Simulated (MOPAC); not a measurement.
# One shape, several levels: C2H4N (SMILES [H]/[C]=N/C)

Aim: a comparison of 6 runs (AM1, MNDO, PM3, PM6, PM7, RM1) of C2H4N. 

The results are computed with MOPAC 23.2.5.

5 further runs of the same task are left out: 5 set aside as unsound or not needed.

## 1. Starting point

C2H4N: 7 atoms, total charge 0, spin state doublet. SMILES: `[H]/[C]=N/C`. The coordinates come from a GFN2-xTB relaxation.

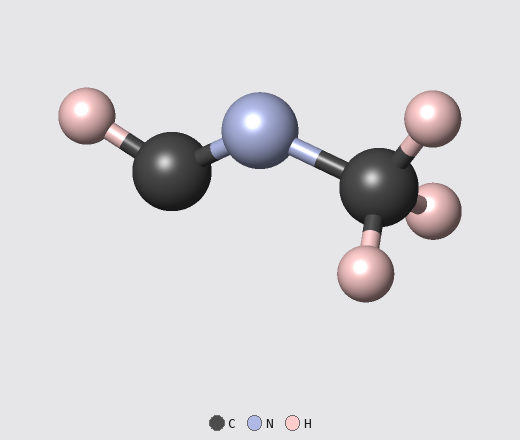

The structure, seen from a chosen angle (carbon dark grey, nitrogen light blue, hydrogen pink).

## 2. Energy and forces at AM1 (run 1)

Contents of run.mop:

```
AM1 DOUBLET DISP BONDS 1SCF GRADIENTS THREADS=1 AUX(PRECISION=6)


C -1.234080 1 -0.585500 1 -0.745890 1
N -0.626320 1 0.006110 1 0.147180 1
C 0.768900 1 0.264240 1 0.287980 1
H -2.307290 1 -0.699770 1 -0.704770 1
H 1.333000 1 -0.665780 1 0.392390 1
H 0.903430 1 0.862130 1 1.190620 1
H 1.162370 1 0.818570 1 -0.567510 1
```

Launch:

```sh
$ mopac run.mop
```

run.out:

```text
MOPAC v23.2.5
AM1 CALCULATION RESULTS
[...]
           Empirical Formula: C2 H4 N  =     7 atoms
      MOLECULAR POINT GROUP   :   Cs
[...]
     SCF FIELD WAS ACHIEVED
[...]
                              SUM =         56.70719 KCAL/MOL = FINAL HEAT OF FORMATION
          TOTAL ENERGY            =       -515.92454 EV
          ELECTRONIC ENERGY       =      -1341.79021 EV
          CORE-CORE REPULSION     =        825.86568 EV
          COSMO AREA              =         85.65 SQUARE ANGSTROMS
          COSMO VOLUME            =         67.42 CUBIC ANGSTROMS
          GRADIENT NORM           =         68.69680          =       25.96495 PER ATOM
          IONIZATION POTENTIAL    =          8.864426 EV
          ALPHA SOMO LUMO (EV)    =         -8.864  1.314
          BETA  SOMO LUMO (EV)    =        -11.465  0.687
          NO. OF ALPHA ELECTRONS  =          9
          NO. OF BETA  ELECTRONS  =          8
          MOLECULAR WEIGHT        =         42.0603         POINT GROUP:  Cs
[...]
                             CARTESIAN COORDINATES
   1    C       -1.234080000    -0.585500000    -0.745890000
   2    N       -0.626320000     0.006110000     0.147180000
   3    C        0.768900000     0.264240000     0.287980000
   4    H       -2.307290000    -0.699770000    -0.704770000
   5    H        1.333000000    -0.665780000     0.392390000
   6    H        0.903430000     0.862130000     1.190620000
   7    H        1.162370000     0.818570000    -0.567510000
           Empirical Formula: C2 H4 N  =     7 atoms
      MOLECULAR POINT GROUP   :   Cs
[...]
              NET ATOMIC CHARGES AND DIPOLE CONTRIBUTIONS
  ATOM NO.   TYPE          CHARGE      No. of ELECS.   s-Pop       p-Pop
    1          C          -0.114018        4.1140     1.43331     2.68071
    2          N          -0.213397        5.2134     1.63024     3.58315
    3          C          -0.095790        4.0958     1.21365     2.88214
    4          H           0.166649        0.8334     0.83335
    5          H           0.082795        0.9172     0.91720
    6          H           0.092270        0.9077     0.90773
    7          H           0.081490        0.9185     0.91851
 DIPOLE           X         Y         Z       TOTAL
 POINT-CHG.     0.503     0.070     0.023     0.508
 HYBRID         0.016     0.012     0.018     0.027
 SUM            0.519     0.082     0.041     0.527
[...]
                    (S**2)  =    0.759626
[...]
 * JOB ENDED NORMALLY *
[...]
```

Run time: 0.04 s. Hardware: 1 thread of AMD EPYC 9R14 (Zen 4), shared host.

## 3. Energy and gradient at MNDO (run 2)

Contents of job.mop:

```
1SCF DISP DOUBLET BONDS GRADIENTS MNDO AUX(PRECISION=6) THREADS=1
C2H4N

C -1.234080 1 -0.585500 1 -0.745890 1
N -0.626320 1 0.006110 1 0.147180 1
C 0.768900 1 0.264240 1 0.287980 1
H -2.307290 1 -0.699770 1 -0.704770 1
H 1.333000 1 -0.665780 1 0.392390 1
H 0.903430 1 0.862130 1 1.190620 1
H 1.162370 1 0.818570 1 -0.567510 1
```

Launch:

```sh
$ mopac job.mop
```

job.out:

```text
MOPAC v23.2.5
MNDO CALCULATION RESULTS
[...]
           Empirical Formula: C2 H4 N  =     7 atoms
      MOLECULAR POINT GROUP   :   Cs
[...]
     SCF FIELD WAS ACHIEVED
[...]
                              SUM =         60.64545 KCAL/MOL = FINAL HEAT OF FORMATION
          TOTAL ENERGY            =       -517.32123 EV
          ELECTRONIC ENERGY       =      -1346.85546 EV
          CORE-CORE REPULSION     =        829.53423 EV
          COSMO AREA              =         85.65 SQUARE ANGSTROMS
          COSMO VOLUME            =         67.42 CUBIC ANGSTROMS
          GRADIENT NORM           =         63.89360          =       24.14951 PER ATOM
          IONIZATION POTENTIAL    =          9.068243 EV
          ALPHA SOMO LUMO (EV)    =         -9.068  1.233
          BETA  SOMO LUMO (EV)    =        -11.716  0.622
          NO. OF ALPHA ELECTRONS  =          9
          NO. OF BETA  ELECTRONS  =          8
          MOLECULAR WEIGHT        =         42.0603         POINT GROUP:  Cs
[...]
                             CARTESIAN COORDINATES
   1    C       -1.234080000    -0.585500000    -0.745890000
   2    N       -0.626320000     0.006110000     0.147180000
   3    C        0.768900000     0.264240000     0.287980000
   4    H       -2.307290000    -0.699770000    -0.704770000
   5    H        1.333000000    -0.665780000     0.392390000
   6    H        0.903430000     0.862130000     1.190620000
   7    H        1.162370000     0.818570000    -0.567510000
           Empirical Formula: C2 H4 N  =     7 atoms
      MOLECULAR POINT GROUP   :   Cs
[...]
              NET ATOMIC CHARGES AND DIPOLE CONTRIBUTIONS
  ATOM NO.   TYPE          CHARGE      No. of ELECS.   s-Pop       p-Pop
    1          C           0.023098        3.9769     1.40123     2.57567
    2          N          -0.310193        5.3102     1.63833     3.67186
    3          C           0.185915        3.8141     1.20382     2.61026
    4          H           0.106501        0.8935     0.89350
    5          H          -0.005289        1.0053     1.00529
    6          H           0.006630        0.9934     0.99337
    7          H          -0.006663        1.0067     1.00666
 DIPOLE           X         Y         Z       TOTAL
 POINT-CHG.     0.260    -0.178    -0.359     0.478
 HYBRID         0.018    -0.022    -0.041     0.050
 SUM            0.279    -0.200    -0.400     0.527
[...]
                    (S**2)  =    0.761373
[...]
 * JOB ENDED NORMALLY *
[...]
```

Wall time 0.04 s (1 thread of AMD EPYC 9R14 (Zen 4), shared host).

## 4. Energy and gradient at PM3 (run 3)

Contents of run.mop:

```
bonds doublet gradients disp 1scf pm3 aux(precision=9) threads=1


C     -1.234080 +1    -0.585500 +1    -0.745890 +1
N     -0.626320 +1     0.006110 +1     0.147180 +1
C      0.768900 +1     0.264240 +1     0.287980 +1
H     -2.307290 +1    -0.699770 +1    -0.704770 +1
H      1.333000 +1    -0.665780 +1     0.392390 +1
H      0.903430 +1     0.862130 +1     1.190620 +1
H      1.162370 +1     0.818570 +1    -0.567510 +1
```

Launch:

```sh
$ mopac run.mop
```

run.out:

```text
MOPAC v23.2.5
PM3 CALCULATION RESULTS
[...]
           Empirical Formula: C2 H4 N  =     7 atoms
      MOLECULAR POINT GROUP   :   Cs
[...]
     SCF FIELD WAS ACHIEVED
[...]
                              SUM =         53.43434 KCAL/MOL = FINAL HEAT OF FORMATION
          TOTAL ENERGY            =       -458.80831 EV
          ELECTRONIC ENERGY       =      -1267.95463 EV
          CORE-CORE REPULSION     =        809.14631 EV
          COSMO AREA              =         85.65 SQUARE ANGSTROMS
          COSMO VOLUME            =         67.42 CUBIC ANGSTROMS
          GRADIENT NORM           =         41.40931          =       15.65125 PER ATOM
          IONIZATION POTENTIAL    =          8.888440 EV
          ALPHA SOMO LUMO (EV)    =         -8.888  1.022
          BETA  SOMO LUMO (EV)    =        -11.161  0.151
          NO. OF ALPHA ELECTRONS  =          9
          NO. OF BETA  ELECTRONS  =          8
          MOLECULAR WEIGHT        =         42.0603         POINT GROUP:  Cs
[...]
                             CARTESIAN COORDINATES
   1    C       -1.234080000    -0.585500000    -0.745890000
   2    N       -0.626320000     0.006110000     0.147180000
   3    C        0.768900000     0.264240000     0.287980000
   4    H       -2.307290000    -0.699770000    -0.704770000
   5    H        1.333000000    -0.665780000     0.392390000
   6    H        0.903430000     0.862130000     1.190620000
   7    H        1.162370000     0.818570000    -0.567510000
           Empirical Formula: C2 H4 N  =     7 atoms
      MOLECULAR POINT GROUP   :   Cs
[...]
              NET ATOMIC CHARGES AND DIPOLE CONTRIBUTIONS
  ATOM NO.   TYPE          CHARGE      No. of ELECS.   s-Pop       p-Pop
    1          C          -0.170044        4.1700     1.41930     2.75075
    2          N          -0.051906        5.0519     1.53594     3.51596
    3          C          -0.035433        4.0354     1.13181     2.90363
    4          H           0.119642        0.8804     0.88036
    5          H           0.045993        0.9540     0.95401
    6          H           0.046637        0.9534     0.95336
    7          H           0.045111        0.9549     0.95489
 DIPOLE           X         Y         Z       TOTAL
 POINT-CHG.     0.456     0.253     0.349     0.627
 HYBRID         0.155    -0.072    -0.156     0.231
 SUM            0.611     0.181     0.193     0.666
[...]
                    (S**2)  =    0.775965
[...]
 * JOB ENDED NORMALLY *
[...]
```

Run time: 0.04 s. Hardware: 1 thread of AMD EPYC 9R14 (Zen 4), shared host.

Runs 4 to 5 aren't shown in full; the table further down has their settings and results.

## 5. Energy and gradient at RM1 (run 6)

Contents of c2h4n.mop:

```
1SCF CHARGE=0 GRADIENTS UHF BONDS DISP RM1 AUX(PRECISION=6) THREADS=1
C2H4N

C     -1.234080 +1    -0.585500 +1    -0.745890 +1
N     -0.626320 +1     0.006110 +1     0.147180 +1
C      0.768900 +1     0.264240 +1     0.287980 +1
H     -2.307290 +1    -0.699770 +1    -0.704770 +1
H      1.333000 +1    -0.665780 +1     0.392390 +1
H      0.903430 +1     0.862130 +1     1.190620 +1
H      1.162370 +1     0.818570 +1    -0.567510 +1
```

Launch:

```sh
$ mopac c2h4n.mop
```

c2h4n.out:

```text
MOPAC v23.2.5
RM1 CALCULATION RESULTS
[...]
           Empirical Formula: C2 H4 N  =     7 atoms
      MOLECULAR POINT GROUP   :   Cs
[...]
     SCF FIELD WAS ACHIEVED
[...]
                              SUM =         52.96330 KCAL/MOL = FINAL HEAT OF FORMATION
          TOTAL ENERGY            =       -515.12689 EV
          ELECTRONIC ENERGY       =      -1351.06948 EV
          CORE-CORE REPULSION     =        835.94259 EV
          COSMO AREA              =         85.65 SQUARE ANGSTROMS
          COSMO VOLUME            =         67.42 CUBIC ANGSTROMS
          GRADIENT NORM           =         57.57144          =       21.75996 PER ATOM
          IONIZATION POTENTIAL    =          8.589197 EV
          ALPHA SOMO LUMO (EV)    =         -8.589  1.507
          BETA  SOMO LUMO (EV)    =        -11.353  0.869
          NO. OF ALPHA ELECTRONS  =          9
          NO. OF BETA  ELECTRONS  =          8
          MOLECULAR WEIGHT        =         42.0603         POINT GROUP:  Cs
[...]
                             CARTESIAN COORDINATES
   1    C       -1.234080000    -0.585500000    -0.745890000
   2    N       -0.626320000     0.006110000     0.147180000
   3    C        0.768900000     0.264240000     0.287980000
   4    H       -2.307290000    -0.699770000    -0.704770000
   5    H        1.333000000    -0.665780000     0.392390000
   6    H        0.903430000     0.862130000     1.190620000
   7    H        1.162370000     0.818570000    -0.567510000
           Empirical Formula: C2 H4 N  =     7 atoms
      MOLECULAR POINT GROUP   :   Cs
[...]
              NET ATOMIC CHARGES AND DIPOLE CONTRIBUTIONS
  ATOM NO.   TYPE          CHARGE      No. of ELECS.   s-Pop       p-Pop
    1          C          -0.052198        4.0522     1.36932     2.68288
    2          N          -0.277077        5.2771     1.65508     3.62199
    3          C          -0.021789        4.0218     1.13443     2.88736
    4          H           0.135059        0.8649     0.86494
    5          H           0.069036        0.9310     0.93096
    6          H           0.078982        0.9210     0.92102
    7          H           0.067986        0.9320     0.93201
 DIPOLE           X         Y         Z       TOTAL
 POINT-CHG.     0.730     0.031    -0.100     0.737
 HYBRID        -0.123     0.124     0.245     0.301
 SUM            0.607     0.154     0.145     0.643
[...]
                    (S**2)  =    0.752938
[...]
 * JOB ENDED NORMALLY *
[...]
```

Wall time 0.04 s (1 thread of AMD EPYC 9R14 (Zen 4), shared host).

## 6. All runs side by side

```tsv
run	level	heat of formation (kcal/mol)	dipole moment (D)	HOMO energy (eV)	LUMO energy (eV)	wall time
1	AM1	56.71	0.53	-8.86	0.69	0.04 s
2	MNDO	60.65	0.53	-9.07	0.62	0.04 s
3	PM3	53.43	0.67	-8.89	0.15	0.04 s
4	PM6	53.09	1.08	-8.60	0.58	0.04 s
5	PM7	51.37	0.96	-8.62	0.42	0.04 s
6	RM1	52.96	0.64	-8.59	0.87	0.04 s
```

## 7. Outcome

```
                                        quantity          value
                             run 6: total energy   -18.93056 Eh
                            run 6: dipole moment         0.64 D
               run 6: HOMO energy (over α and β)       -8.59 eV
               run 6: LUMO energy (over α and β)        0.87 eV
run 6: heat of formation at this unrelaxed shape  53.0 kcal/mol
                                     run 6: ⟨S²⟩          0.753
                 run 6: largest force on an atom     1.792 eV/Å
```

In words: The dipole moment (its size) runs from 0.53 D (AM1) to 1.08 D (PM6). Force-field and semi-empirical energies have zeros of their own, so their totals don't compare. All runs together took 0.24 s, the longest 0.04 s.
